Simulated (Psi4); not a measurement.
# Excited-state calculation, with input and output: AlSiNH6O

AlSiNH6O, computed with TDDFT (CAM-B3LYP)/aug-cc-pVDZ, RKS (Psi4 1.11).

The geometry comes from this level: PBE0-D4/def2-TZVP.

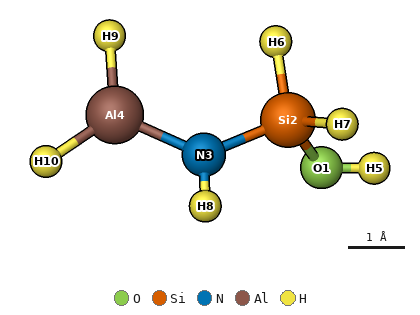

Figure 1. The structure (ball-and-stick view, seen at a tilt; atoms are numbered from 1 in the order of the input). Sticks mark near contacts.

**Input (job.in)**
```python
memory 1600 MB

molecule molecule1 {
  0 1
  O     -3.43438826    -1.31109199    -1.99649565
  Si    -1.08961608     0.70656860    -1.60929077
  N      1.31014712    -0.72244230     0.01814137
  Al     2.33059923    -0.17914604     3.18664516
  H     -4.53496475    -1.03538094    -3.40736518
  H     -1.89010407     2.91735919    -0.07464418
  H     -0.26985289     1.57092933    -4.16344460
  H      2.19094847    -2.13123312    -0.93163498
  H      0.96073676     1.94755174     4.77193641
  H      4.58334174    -1.85986845     4.21163261
  units au
  symmetry c1
}

set basis aug-cc-pVDZ
set puream true
set scf_type df
set dft_radial_points 99
set dft_spherical_points 590
set save_jk true

from psi4.driver.procrouting.response.scf_response import tdscf_excitations
energy_value, wavefunction = energy('cam-b3lyp', return_wfn=True)
states = tdscf_excitations(wavefunction, states=1, tda=False)
```

Run on 1 thread of Intel Xeon (Granite Rapids), 12 GiB of memory available, shared host.

Run as:
```bash
psi4 -n 1 job.in job.out
```

**Output**
```
Psi4 1.11 release

   => Loading Basis Set <=

    Name: AUG-CC-PVDZ
    Role: ORBITAL
    Keyword: BASIS

         ---------------------------------------------------------
                                   SCF
                              RKS Reference
                        1 Threads,   1525 MiB Core
         ---------------------------------------------------------

  ==> Geometry <==

    Molecular point group: c1
    Full point group: C1

    Geometry (in Bohr), charge = 0, multiplicity = 1:

       Center              X                  Y                   Z               Mass
    ------------   -----------------  -----------------  -----------------  -----------------
         O           -3.399890958153    -1.149198601974    -2.102947687988    15.994914619570
         SI          -1.055118778153     0.868461988026    -1.715742807988    27.976926534650
         N            1.344644421847    -0.560548911974    -0.088310667988    14.003074004430
         AL           2.365096531847    -0.017252651974     3.080193122012    26.981538530000
         H           -4.500467448153    -0.873487551974    -3.513817217988     1.007825032230
         H           -1.855606768153     3.079252578026    -0.181096217988     1.007825032230
         H           -0.235355588153     1.732822718026    -4.269896637988     1.007825032230
         H            2.225445771847    -1.969339731974    -1.038087017988     1.007825032230
         H            0.995234061847     2.109445128026     4.665484372012     1.007825032230
         H            4.617839041847    -1.697975061974     4.105180572012     1.007825032230

  Running in c1 symmetry.

  Rotational constants: A =      0.44909  B =      0.06576  C =      0.06400 [cm^-1]
  Rotational constants: A =  13463.49654  B =   1971.42965  C =   1918.76908 [MHz]
  Nuclear repulsion =  207.762866481954291

  Charge       = 0
  Multiplicity = 1
  Electrons    = 48
  Nalpha       = 24
  Nbeta        = 24

  ==> Algorithm <==

  SCF Algorithm Type is DF.
  DIIS enabled.
  MOM disabled.
  Fractional occupation disabled.
  Guess Type is SAD.
  Energy threshold   = 1.00e-06
  Density threshold  = 1.00e-06
  Integral threshold = 1.00e-12

  ==> Primary Basis <==

  Basis Set: AUG-CC-PVDZ
    Blend: AUG-CC-PVDZ
    Number of shells: 70
    Number of basis functions: 154
    Number of Cartesian functions: 162
    Spherical Harmonics?: true
    Max angular momentum: 2

  ==> DFT Potential <==

   => LibXC <=

    Version 7.1.2

   => Composite Functional: CAM-B3LYP <=

    CAM-B3LYP Hyb-GGA Exchange-Correlation Functional

    Deriv               =              1
    GGA                 =           TRUE
    Meta                =          FALSE

    Exchange Hybrid     =           TRUE
    MP2 Hybrid          =          FALSE

   => Exchange Functionals <=

    0.3500         Becke 88 [omega = 0.3300]
    0.4600   Short-range recipe for B88 functional - erf [omega = 0.3300]

   => Exact (HF) Exchange <=

    0.4600            HF,LR [omega = 0.3300]
    0.1900               HF

   => Correlation Functionals <=

    0.1900   Vosko, Wilk & Nusair (VWN5)
    0.8100   Lee, Yang & Parr

   => LibXC Density Thresholds  <==

    XC_HYB_GGA_XC_CAM_B3LYP:  1.00E-14

   => Molecular Quadrature <=

    Radial Scheme          =       TREUTLER
    Pruning Scheme         =           NONE
    Nuclear Scheme         =       TREUTLER

    Blocking Scheme        =         OCTREE
    BS radius alpha        =              1
    Pruning alpha          =              1
    Radial Points          =             99
    Spherical Points       =            590
    Total Points           =         559315
    Total Blocks           =           3987
    Max Points             =            256
    Max Functions          =            154
    Weights Tolerance      =       1.00E-15

   => Loading Basis Set <=

    Name: (AUG-CC-PVDZ AUX)
    Role: JKFIT
    Keyword: DF_BASIS_SCF

  ==> Integral Setup <==

  DFHelper Memory: AOs need 0.332 GiB; user supplied 0.332 GiB.
  SCF_SUBTYPE=INCORE selected. In-core MEM_DF algorithm will be used.
  Using in-core AOs.

  ==> MemDFJK: Density-Fitted J/K Matrices <==

    J tasked:                   Yes
    K tasked:                   Yes
    wK tasked:                  Yes
    Omega:                3.300E-01
    Memory [MiB]:               340
    Algorithm:                 Core
    Schwarz Cutoff:           1E-12
    Mask sparsity (%):       0.9276
    Fitting Condition:        1E-10

   => Auxiliary Basis Set <=

  Basis Set: (AUG-CC-PVDZ AUX)
    Blend: AUG-CC-PVDZ-JKFIT
    Number of shells: 208
    Number of basis functions: 620
    Number of Cartesian functions: 712
    Spherical Harmonics?: true
    Max angular momentum: 3

  Cached 33.3% of DFT collocation blocks in 0.744 [GiB].

  Minimum eigenvalue in the overlap matrix is 1.2615141427E-04.
  Reciprocal condition number of the overlap matrix is 1.1731009676E-05.
    Using symmetric orthogonalization.

  ==> Pre-Iterations <==

  SCF Guess: Superposition of Atomic Densities via on-the-fly atomic UHF (no occupation information).

   -------------------------
    Irrep   Nso     Nmo
   -------------------------
     A        154     154
   -------------------------
    Total     154     154
   -------------------------

  ==> Iterations <==

                           Total Energy        Delta E     RMS |[F,P]|

   @DF-RKS iter SAD:  -664.70354845045813   -6.64704e+02   0.00000e+00
   @DF-RKS iter   1:  -665.11655576761336   -4.13007e-01   6.71275e-03 DIIS/ADIIS
   @DF-RKS iter   2:  -664.59638281468381    5.20173e-01   9.29927e-03 DIIS/ADIIS
   @DF-RKS iter   3:  -665.55841918770341   -9.62036e-01   4.29606e-04 DIIS/ADIIS
   @DF-RKS iter   4:  -665.56086310284400   -2.44392e-03   2.02364e-04 DIIS/ADIIS
   @DF-RKS iter   5:  -665.56122908558052   -3.65983e-04   8.97476e-05 DIIS
   @DF-RKS iter   6:  -665.56130268082779   -7.35952e-05   1.33065e-05 DIIS
   @DF-RKS iter   7:  -665.56130543657025   -2.75574e-06   1.58504e-06 DIIS
   @DF-RKS iter   8:  -665.56130554856156   -1.11991e-07   5.32335e-07 DIIS
  Energy and wave function converged.

  ==> Post-Iterations <==

   Electrons on quadrature grid:
      Ntotal   =   47.9999929637 ; deviation = -7.036e-06

    Orbital Energies [Eh]
    ---------------------

    Doubly Occupied:

       1A    -66.247417     2A    -56.129937     3A    -19.221286
       4A    -14.378553     5A     -5.388090     6A     -4.215770
       7A     -3.748437     8A     -3.747111     9A     -3.746123
      10A     -2.772818    11A     -2.766742    12A     -2.765425
      13A     -1.089969    14A     -0.913365    15A     -0.638300
      16A     -0.557560    17A     -0.530275    18A     -0.485196
      19A     -0.443905    20A     -0.424110    21A     -0.396774
      22A     -0.373123    23A     -0.362370    24A     -0.344289

    Virtual:

      25A     -0.007938    26A      0.008720    27A      0.015956
      28A      0.022035    29A      0.029047    30A      0.039245
      31A      0.047614    32A      0.049621    33A      0.052000
      34A      0.068389    35A      0.069857    36A      0.073357
      37A      0.082409    38A      0.095203    39A      0.098118
      40A      0.103673    41A      0.113957    42A      0.114726
      43A      0.129615    44A      0.137294    45A      0.156113
      46A      0.162172    47A      0.168305    48A      0.170573
      49A      0.177706    50A      0.185470    51A      0.198223
      52A      0.211300    53A      0.215624    54A      0.221548
      55A      0.232631    56A      0.244411    57A      0.256929
      58A      0.270865    59A      0.278381    60A      0.287677
      61A      0.296106    62A      0.314765    63A      0.318265
      64A      0.330848    65A      0.339250    66A      0.352648
      67A      0.361708    68A      0.368966    69A      0.380768
      70A      0.387905    71A      0.396834    72A      0.412206
      73A      0.412452    74A      0.415741    75A      0.432509
      76A      0.456540    77A      0.474014    78A      0.476643
      79A      0.504579    80A      0.507818    81A      0.522337
      82A      0.530640    83A      0.542478    84A      0.553374
      85A      0.563123    86A      0.570583    87A      0.583589
      88A      0.595142    89A      0.605180    90A      0.628150
      91A      0.647425    92A      0.666784    93A      0.677272
      94A      0.698401    95A      0.699565    96A      0.747532
      97A      0.789485    98A      0.801185    99A      0.826324
     100A      0.833654   101A      0.843229   102A      0.885816
     103A      0.895276   104A      0.915852   105A      0.953095
     106A      0.970790   107A      0.992426   108A      1.031651
     109A      1.047312   110A      1.088878   111A      1.106204
     112A      1.130635   113A      1.167259   114A      1.176631
     115A      1.230634   116A      1.242104   117A      1.299293
     118A      1.345137   119A      1.405737   120A      1.452030
     121A      1.553900   122A      1.719780   123A      1.725860
     124A      1.753072   125A      1.780811   126A      1.789665
     127A      1.822283   128A      1.855723   129A      1.890960
     130A      1.931902   131A      1.936902   132A      1.978895
     133A      2.000196   134A      2.056457   135A      2.057411
     136A      2.098870   137A      2.148873   138A      2.202848
     139A      2.225016   140A      2.265447   141A      2.276393
     142A      2.306951   143A      2.458642   144A      2.490003
     145A      2.523389   146A      2.560133   147A      2.625456
     148A      2.758813   149A      3.147156   150A      3.371860
     151A      3.398208   152A      3.431650   153A      3.463030
     154A      3.921789

    Final Occupation by Irrep:
              A
    DOCC [    24 ]
    NA   [    24 ]
    NB   [    24 ]

  @DF-RKS Final Energy:  -665.56130554856156

   => Energetics <=

    Nuclear Repulsion Energy =            207.7628664819542905
    One-Electron Energy =               -1333.6581340821926460
    Two-Electron Energy =                 503.3341558400307463
    DFT Exchange-Correlation Energy =     -43.0001937883538616
    Empirical Dispersion Energy =           0.0000000000000000
    VV10 Nonlocal Energy =                  0.0000000000000000
    Total Energy =                       -665.5613055485615632

Computation Completed

Properties will be evaluated at   0.000000,   0.000000,   0.000000 [a0]

Properties computed using the SCF density matrix

 Multipole Moments:

 ------------------------------------------------------------------------------------
     Multipole            Electronic (a.u.)      Nuclear  (a.u.)        Total (a.u.)
 ------------------------------------------------------------------------------------

 L = 1.  Multiply by 2.5417464519 to convert [e a0] to [Debye]
 Dipole X            :          0.6154063           -0.5649356            0.0504707
 Dipole Y            :         -1.2072354            1.1974702           -0.0097651
 Dipole Z            :          1.1547195           -1.6518771           -0.4971576
 Magnitude           :                                                    0.4998083

 ------------------------------------------------------------------------------------

	total time  =         25 seconds =       0.42 minutes

******************************************************************************************
**********                               WARNING                                **********
**********       The names of excited state variables changed between 1.5       **********
**********     and 1.6. For a quick solution, remove the symmetry specifier     **********
**********   from the variable name. For full details, see 'Notes on Psivars'   **********
**********                        in the documentation.                         **********
******************************************************************************************

         ---------------------------------------------------------
                         TDSCF excitation energies
         ---------------------------------------------------------

  ==> Options <==

     Residual threshold  : 1.0000e-04
     Initial guess       : denominators
     Reference           : RHF
     Solver type         : RPA (Hamiltonian)

  ==> Requested Excitations <==

      1 singlet states with A symmetry

  ==> Seeking the lowest 1 singlet states with A symmetry

                        Generalized Hamiltonian Solver

  ==> Options <==

    Max number of iterations        = 60
    Eigenvector tolerance           = 1.0000e-04
    Max number of expansion vectors = 200

  => Iterations <=
                              Max[D[value]]     Max[|R|]   # vectors
  HamiltonianSolver iter   1:   2.37162e-01  9.28518e-02      4
  HamiltonianSolver iter   2:   1.31856e-02  4.08400e-02      6
  HamiltonianSolver iter   3:   8.31773e-04  1.63605e-02      8
  HamiltonianSolver iter   4:   1.12463e-04  9.37766e-03     10
  HamiltonianSolver iter   5:   3.99631e-05  5.27610e-03     12
  HamiltonianSolver iter   6:   1.01822e-05  2.00178e-03     14
  HamiltonianSolver iter   7:   1.67501e-06  7.75738e-04     16
  HamiltonianSolver iter   8:   1.94007e-07  2.44295e-04     18
  HamiltonianSolver iter   9:   1.80377e-08  7.99545e-05     20      Converged

******************************************************************************************
**********                               WARNING                                **********
**********  Length-gauge rotatory strengths are **NOT** gauge-origin invariant  **********
******************************************************************************************

                                    Excitation Energy         Total Energy        Oscillator Strength             Rotatory Strength
     #   Sym: GS->ES (Trans)        au              eV              au          au (length)    au (velocity)    au (length)    au (velocity)
    ---- -------------------- --------------- --------------- --------------- --------------- --------------- --------------- ---------------
     1        A->A (1 A)       0.22298         6.06761        -665.33833       0.0008          0.0008          0.0437          0.0435

Contributing excitations and de-excitations
Only contributions with abs(coeff) > 1.00e-01 will be printed:

Excited State    1 (1 A):   0.22298 au   204.34 nm f = 0.0008
  Sums of squares: Xssq =  1.000865e+00; Yssq =  8.648266e-04; Xssq - Yssq =  1.000000e+00
     22a  ->  25a    -0.235773 ( 5.559%)
     23a  ->  25a     0.902656 (81.479%)
     23a  ->  29a     0.114225 ( 1.305%)
     23a  ->  30a     0.132372 ( 1.752%)
     23a  ->  31a    -0.125461 ( 1.574%)
     23a  ->  32a    -0.159742 ( 2.552%)
     24a  ->  25a     0.178705 ( 3.194%)

******************************************************************************************
**********                               WARNING                                **********
**********       The names of excited state variables changed between 1.5       **********
**********     and 1.6. For a quick solution, remove the symmetry specifier     **********
**********   from the variable name. For full details, see 'Notes on Psivars'   **********
**********                        in the documentation.                         **********
******************************************************************************************

    Psi4 run time: 0:01:11.91
```

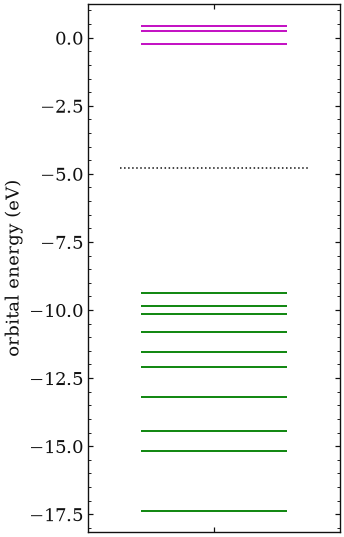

Figure 2. Orbital energies near the frontier; the dotted line parts filled from empty levels, and levels within 0.02 eV of each other stand side by side. Highest filled −9.37 eV, lowest empty −0.22 eV, 9.15 eV apart.

**Key numbers**

```csv
quantity,value
outcome,converged
total energy,−665.561306 hartree
basis functions,154
HOMO,−9.37 eV
LUMO,−0.22 eV
dipole moment,1.27 D
lowest excitation,6.07 eV
wall time,73 s
peak memory,1.4 GiB
```
